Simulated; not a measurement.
Geometry relaxation, with input and output: C5H10S (charge +1)

C5H10S (thiane), charge +1, multiplicity 2, computed with HF/STO-3G, UHF.

The geometry was optimised with HF/STO-3G. Figures and captions count atoms from 1; the log counts them from 0 in places.

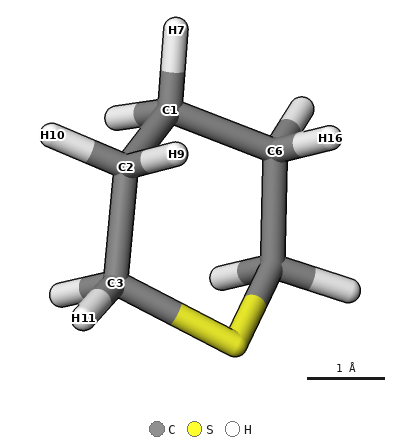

**Figure 1.** The input geometry (stick view, seen at a tilt; atoms are numbered from 1 in the order of the input).

Input file
```yaml
crystal:
  periodic: [false, false, false]
  atoms:
    - {symbol: C, position_ang: [-0.406694, -0.019523, 1.146553]}
    - {symbol: C, position_ang: [1.083742, -0.299609, 0.850913]}
    - {symbol: C, position_ang: [1.297782, -0.906563, -0.554890]}
    - {symbol: S, position_ang: [0.754345, 0.176161, -1.889197]}
    - {symbol: C, position_ang: [-0.942822, 0.404043, -1.327339]}
    - {symbol: C, position_ang: [-1.041301, 0.943403, 0.118302]}
    - {symbol: H, position_ang: [-0.501536, 0.405906, 2.143478]}
    - {symbol: H, position_ang: [-0.955249, -0.959751, 1.142443]}
    - {symbol: H, position_ang: [1.649379, 0.626454, 0.935282]}
    - {symbol: H, position_ang: [1.472566, -0.988081, 1.599348]}
    - {symbol: H, position_ang: [2.357308, -1.100080, -0.704614]}
    - {symbol: H, position_ang: [0.786513, -1.867219, -0.607714]}
    - {symbol: H, position_ang: [-1.498499, -0.530636, -1.395474]}
    - {symbol: H, position_ang: [-1.418001, 1.108228, -2.006154]}
    - {symbol: H, position_ang: [-2.089244, 1.095344, 0.371412]}
    - {symbol: H, position_ang: [-0.548268, 1.911933, 0.177641]}
basis:
  gaussian: {orbitals: STO-3G}
total_charge: 1
magnetization: {spin_polarized: true, initial_magnetization: 1}
hamiltonian: {xc: hf}
relax: {}
```

Machine: 1 thread of Arm Neoverse V2, 24 GiB of memory available, shared host.

Launched with:
```bash
dft run run.yaml --threads 1 --pin off --max-ram 3480MiB --events-out events.jsonl --progress --plain --runs-dir runs
```

Output
```
The last accepted step is kept in runs//last_step.txt (removed where the run ends without a failure and the disk answers)
Functional definition: HF
  name "HF"
  exchange = exact_x
  correlation = 0
658 factors; integrals over basis functions are off by at most 1.6e-5 eV
mean field evaluation 1: about -15941.1832 eV, gradient 1.2e1 eV
mean field evaluation 2: about -15941.4753 eV, gradient 1.2e1 eV
mean field evaluation 4: about -15942.8118 eV, gradient 1.1e0 eV
mean field evaluation 8: about -15942.8377 eV, gradient 1.2e-2 eV
mean field -15942.83767450 eV, -585.8884780944 hartree, gradient 3.8e-5 eV, S^2 0.759354; 0 other end points of the search recorded, 0 dependent functions left out
the calculation of the forces begins
reference -15942.83767450 eV, -585.8884780944 hartree; 28, 27 occupied and 16, 17 virtual orbitals, 658 factors
relax step   1: F+E_penalty+E_count = -15942.83767450 eV  Δ(F+E_penalty+E_count) = +0.000e0 eV  max|allowed force component| = 1.844e0 eV/Å  Δτ_max = 0.0000 Å  (34 SCF iters, accepted)
these checks for a lower state are left out or cut short: starts, cluster_reference, orbital_swaps, neighbouring_geometries, increment
658 factors; integrals over basis functions are off by at most 1.6e-5 eV
mean field evaluation 16: about -15942.9252 eV, gradient 1.3e-4 eV
mean field -15942.92522496 eV, -585.8916955144 hartree, gradient 1.4e-5 eV, S^2 0.760071; 0 other end points of the search recorded, 0 dependent functions left out
the calculation of the forces begins
reference -15942.92522496 eV, -585.8916955144 hartree; 28, 27 occupied and 16, 17 virtual orbitals, 658 factors
relax step   2: F+E_penalty+E_count = -15942.92522496 eV  Δ(F+E_penalty+E_count) = -8.755e-2 eV  max|allowed force component| = 1.114e0 eV/Å  Δτ_max = 0.0720 Å  (39 SCF iters, accepted)
these checks for a lower state are left out or cut short: starts, cluster_reference, orbital_swaps, neighbouring_geometries, increment
658 factors; integrals over basis functions are off by at most 1.5e-5 eV
mean field -15942.96464374 eV, -585.8931441278 hartree, gradient 1.6e-5 eV, S^2 0.760844; 0 other end points of the search recorded, 0 dependent functions left out
the calculation of the forces begins
reference -15942.96464374 eV, -585.8931441278 hartree; 28, 27 occupied and 16, 17 virtual orbitals, 658 factors
relax step   3: F+E_penalty+E_count = -15942.96464374 eV  Δ(F+E_penalty+E_count) = -3.942e-2 eV  max|allowed force component| = 1.674e-1 eV/Å  Δτ_max = 0.0434 Å  (32 SCF iters, accepted)
these checks for a lower state are left out or cut short: starts, cluster_reference, orbital_swaps, neighbouring_geometries, increment
658 factors; integrals over basis functions are off by at most 1.5e-5 eV
mean field evaluation 32: about -15942.9657 eV, gradient 1.3e-4 eV
mean field -15942.96573096 eV, -585.8931840824 hartree, gradient 1.6e-5 eV, S^2 0.761018; 0 other end points of the search recorded, 0 dependent functions left out
the calculation of the forces begins
reference -15942.96573096 eV, -585.8931840824 hartree; 28, 27 occupied and 16, 17 virtual orbitals, 658 factors
relax step   4: F+E_penalty+E_count = -15942.96573096 eV  Δ(F+E_penalty+E_count) = -1.087e-3 eV  max|allowed force component| = 5.858e-2 eV/Å  Δτ_max = 0.0062 Å  (32 SCF iters, accepted)
these checks for a lower state are left out or cut short: starts, cluster_reference, orbital_swaps, neighbouring_geometries, increment
658 factors; integrals over basis functions are off by at most 1.5e-5 eV
mean field -15942.96600408 eV, -585.8931941195 hartree, gradient 1.8e-5 eV, S^2 0.761050; 0 other end points of the search recorded, 0 dependent functions left out
the calculation of the forces begins
reference -15942.96600408 eV, -585.8931941195 hartree; 28, 27 occupied and 16, 17 virtual orbitals, 658 factors
relax step   5: F+E_penalty+E_count = -15942.96600408 eV  Δ(F+E_penalty+E_count) = -2.731e-4 eV  max|allowed force component| = 8.958e-3 eV/Å  Δτ_max = 0.0107 Å  (32 SCF iters, accepted)
```

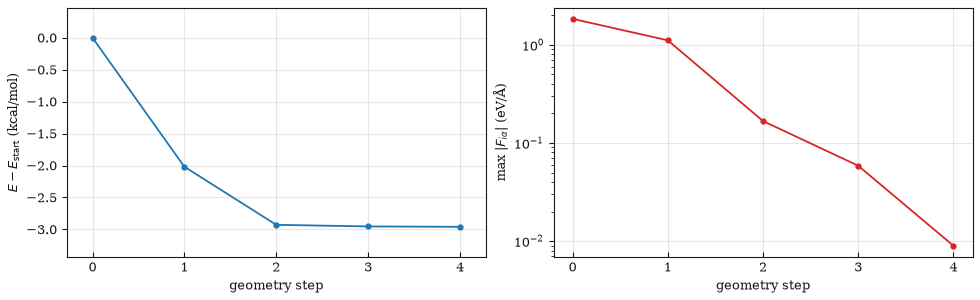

**Figure 2.** Progress of the relaxation, step by step (the first geometry is step 0 here and step 1 in the log).

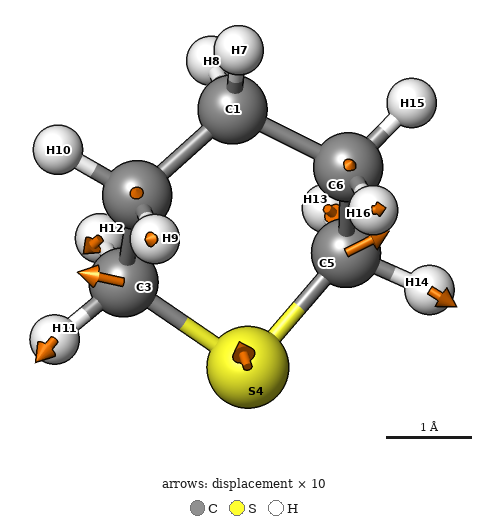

**Figure 3.** The starting structure with the displacements as orange arrows, magnified 10 times (ball-and-stick view, seen at a tilt). The two geometries are laid on each other by the best rigid fit. After 4 geometry steps the energy has fallen by 2.96 kcal/mol. Largest force component: 1.8 eV/Å at the start, 0.009 eV/Å at the end. The largest moves after the best rigid fit, 0.059 Å, are those of C3 and C5. Largest moves by element: C 0.059 Å, S 0.046 Å, H 0.040 Å. Among the contacts that change: C3–S4 1.802 → 1.837 Å. Among the angles that change: S4–C5–H13 110.6° → 106.2°, C3–S4–C5 97.4° → 100.3°, C6–C5–H13 109.0° → 111.7°. (Atoms are counted from 1 in the order of the input.)

```
658 factors; integrals over basis functions are off by at most 1.5e-5 eV
mean field -15942.96600408 eV, -585.8931941195 hartree, gradient 1.4e-5 eV, S^2 0.761050; 1 other end points of the search recorded, 0 dependent functions left out
the calculation of the forces begins
reference -15942.96600408 eV, -585.8931941195 hartree; 28, 27 occupied and 16, 17 virtual orbitals, 658 factors
Total energy: -15942.96600408 eV, -585.8931941195 hartree
Atom 0 at    -0.407629    -0.022123     1.144854 Å, force     0.001533     0.004040     0.002407 eV/Å
Atom 1 at     1.087023    -0.293115     0.863892 Å, force    -0.004555     0.000009    -0.001555 eV/Å
Atom 2 at     1.335558    -0.937109    -0.521048 Å, force     0.008958    -0.001430    -0.003452 eV/Å
Atom 3 at     0.729559     0.138819    -1.880660 Å, force     0.001203    -0.000176    -0.003788 eV/Å
Atom 4 at    -0.997189     0.427395    -1.325263 Å, force    -0.002820     0.005460    -0.007513 eV/Å
Atom 5 at    -1.043437     0.953066     0.129413 Å, force     0.002421    -0.004072     0.000850 eV/Å
Atom 6 at    -0.498537     0.408598     2.139347 Å, force    -0.001455    -0.002717    -0.000390 eV/Å
Atom 7 at    -0.956592    -0.961998     1.142527 Å, force    -0.000816    -0.000053     0.002276 eV/Å
Atom 8 at     1.664217     0.626895     0.945386 Å, force    -0.002153    -0.002054    -0.002335 eV/Å
Atom 9 at     1.478419    -0.990805     1.602790 Å, force    -0.002697     0.000932     0.003181 eV/Å
Atom 10 at     2.396197    -1.098323    -0.711551 Å, force     0.000333    -0.002363     0.000943 eV/Å
Atom 11 at     0.805663    -1.885923    -0.625390 Å, force     0.003567     0.002202     0.004237 eV/Å
Atom 12 at    -1.512199    -0.530125    -1.424475 Å, force    -0.001552     0.005197     0.002472 eV/Å
Atom 13 at    -1.427667     1.138387    -2.029831 Å, force    -0.002460    -0.000729    -0.000020 eV/Å
Atom 14 at    -2.095209     1.099533     0.370779 Å, force     0.000240    -0.000786     0.004193 eV/Å
Atom 15 at    -0.558157     1.926838     0.179220 Å, force     0.000252    -0.003460    -0.001506 eV/Å
Dipole moment:     0.100029    -0.119888    -0.493562 e Å
```

Trajectory as extended XYZ (Å, eV, eV/Å), 5 frames, from step=1 to step=5
```
16
Properties=species:S:1:pos:R:3:forces:R:3 step=1 energy=-15942.83768
C    -0.4067   -0.0195    1.1466   -0.1182  -0.2162  -0.0241
C     1.0837   -0.2996    0.8509   -0.4339   0.7434   0.1476
C     1.2978   -0.9066   -0.5549    1.2029  -1.0587   1.1715
S     0.7543    0.1762   -1.8892    0.0661  -0.0468  -0.2710
C    -0.9428    0.4040   -1.3273   -1.8444   0.7238   0.1210
C    -1.0413    0.9434    0.1183    0.6857   0.0885   0.5336
H    -0.5015    0.4059    2.1435    0.0490   0.0501  -0.0570
H    -0.9552   -0.9598    1.1424   -0.0119  -0.0035   0.0287
H     1.6494    0.6265    0.9353    0.1056  -0.0065   0.0199
H     1.4726   -0.9881    1.5993    0.1044  -0.1686  -0.2531
H     2.3573   -1.1001   -0.7046    0.0845   0.0525  -0.2059
H     0.7865   -1.8672   -0.6077   -0.2969   0.1021  -0.4567
H    -1.4985   -0.5306   -1.3955    0.4068  -0.3096  -0.2141
H    -1.4180    1.1082   -2.0062    0.1080   0.0387  -0.1978
H    -2.0892    1.0953    0.3714   -0.0541  -0.0759  -0.3078
H    -0.5483    1.9119    0.1776   -0.0536   0.0866  -0.0349
16
Properties=species:S:1:pos:R:3:forces:R:3 step=2 energy=-15942.92523
C    -0.4063   -0.0199    1.1447    0.0594   0.0203  -0.1379
C     1.0901   -0.2901    0.8623    0.1854  -0.3524   0.1158
C     1.3487   -0.9433   -0.5200   -0.4837  -0.0683   0.3608
S     0.7181    0.1464   -1.8345    0.5945   0.3596  -1.1142
C    -1.0075    0.4349   -1.3323   -0.0465  -0.3241   0.5116
C    -1.0414    0.9567    0.1275   -0.4053  -0.0069  -0.0878
H    -0.4954    0.4132    2.1382    0.0046   0.0097   0.0031
H    -0.9564   -0.9593    1.1465    0.0095   0.0049  -0.0191
H     1.6714    0.6269    0.9521   -0.0203  -0.0157  -0.0479
H     1.4832   -0.9987    1.5894   -0.0531   0.0899   0.1535
H     2.4076   -1.1176   -0.7113   -0.0282   0.1384  -0.0616
H     0.8074   -1.8864   -0.6299    0.0729   0.0067   0.1159
H    -1.5111   -0.5302   -1.4292   -0.0762   0.0939   0.0645
H    -1.4474    1.1374   -2.0403    0.1503   0.0340  -0.0001
H    -2.0970    1.0955    0.3552    0.0192   0.0476   0.1784
H    -0.5640    1.9345    0.1815    0.0176  -0.0378  -0.0349
16
Properties=species:S:1:pos:R:3:forces:R:3 step=3 energy=-15942.96464
C    -0.4071   -0.0208    1.1455    0.0112   0.0203   0.0019
C     1.0880   -0.2935    0.8640   -0.0045  -0.0308  -0.0697
C     1.3346   -0.9353   -0.5251   -0.0054  -0.0474   0.1674
S     0.7353    0.1525   -1.8739    0.0394  -0.0004  -0.1149
C    -0.9935    0.4265   -1.3277   -0.1150   0.0167   0.1296
C    -1.0441    0.9537    0.1290    0.0099  -0.0392  -0.0648
H    -0.4959    0.4128    2.1389   -0.0030  -0.0022   0.0049
H    -0.9572   -0.9601    1.1475    0.0054   0.0035  -0.0096
H     1.6670    0.6252    0.9486   -0.0033  -0.0038  -0.0079
H     1.4791   -0.9952    1.5990   -0.0113   0.0043   0.0196
H     2.3939   -1.1080   -0.7119    0.0057   0.0411  -0.0239
H     0.7993   -1.8816   -0.6270   -0.0139   0.0296  -0.0287
H    -1.5056   -0.5334   -1.4216    0.0424  -0.0033  -0.0093
H    -1.4345    1.1313   -2.0317    0.0421   0.0199  -0.0113
H    -2.0972    1.0967    0.3661   -0.0016  -0.0014   0.0229
H    -0.5621    1.9290    0.1802    0.0019  -0.0068  -0.0062
16
Properties=species:S:1:pos:R:3:forces:R:3 step=4 energy=-15942.96573
C    -0.4074   -0.0210    1.1460    0.0058   0.0105   0.0011
C     1.0871   -0.2936    0.8642    0.0033  -0.0173  -0.0440
C     1.3344   -0.9361   -0.5233    0.0057  -0.0012   0.0586
S     0.7341    0.1481   -1.8781   -0.0035  -0.0144  -0.0142
C    -0.9949    0.4264   -1.3263   -0.0307   0.0202   0.0460
C    -1.0440    0.9529    0.1295    0.0057  -0.0187  -0.0432
H    -0.4965    0.4122    2.1396   -0.0025  -0.0038   0.0008
H    -0.9572   -0.9604    1.1470    0.0012   0.0001  -0.0033
H     1.6656    0.6255    0.9469   -0.0016  -0.0018  -0.0011
H     1.4778   -0.9935    1.6013   -0.0037   0.0024   0.0062
H     2.3943   -1.1035   -0.7127    0.0008   0.0104  -0.0007
H     0.7999   -1.8823   -0.6282   -0.0017   0.0093  -0.0101
H    -1.5059   -0.5335   -1.4231    0.0128   0.0008  -0.0050
H    -1.4306    1.1338   -2.0313    0.0084   0.0060   0.0020
H    -2.0964    1.0973    0.3691    0.0004   0.0000   0.0076
H    -0.5605    1.9276    0.1794   -0.0004  -0.0026  -0.0006
16
Properties=species:S:1:pos:R:3:forces:R:3 step=5 energy=-15942.96600
C    -0.4076   -0.0221    1.1449    0.0015   0.0040   0.0024
C     1.0870   -0.2931    0.8639   -0.0046   0.0000  -0.0016
C     1.3356   -0.9371   -0.5210    0.0090  -0.0014  -0.0035
S     0.7296    0.1388   -1.8807    0.0012  -0.0002  -0.0038
C    -0.9972    0.4274   -1.3253   -0.0028   0.0055  -0.0075
C    -1.0434    0.9531    0.1294    0.0024  -0.0041   0.0008
H    -0.4985    0.4086    2.1393   -0.0015  -0.0027  -0.0004
H    -0.9566   -0.9620    1.1425   -0.0008  -0.0001   0.0023
H     1.6642    0.6269    0.9454   -0.0022  -0.0021  -0.0023
H     1.4784   -0.9908    1.6028   -0.0027   0.0009   0.0032
H     2.3962   -1.0983   -0.7116    0.0003  -0.0024   0.0009
H     0.8057   -1.8859   -0.6254    0.0036   0.0022   0.0042
H    -1.5122   -0.5301   -1.4245   -0.0016   0.0052   0.0025
H    -1.4277    1.1384   -2.0298   -0.0025  -0.0007   0.0000
H    -2.0952    1.0995    0.3708    0.0002  -0.0008   0.0042
H    -0.5582    1.9268    0.1792    0.0003  -0.0035  -0.0015
```

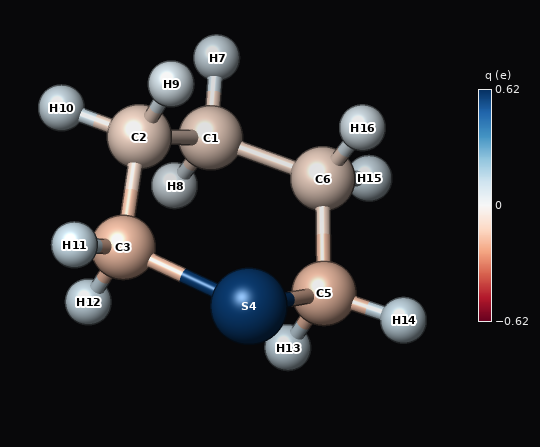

**Figure 4.** Mulliken charges, as the colour of each atom (ball-and-stick view, seen at a tilt; atoms are numbered from 1 in the order of the input). By element: C −0.17 to −0.11, S +0.59 and H +0.08 to +0.13 e.

Results in brief

- outcome: converged
- total energy: −585.893194 hartree
- basis functions: 44
- largest force: 0.010 eV/Å
- ⟨S²⟩: 0.761
- SCF solution under orbital rotations: stable
- wall time: 8.7 s
- peak memory: 0.12 GiB
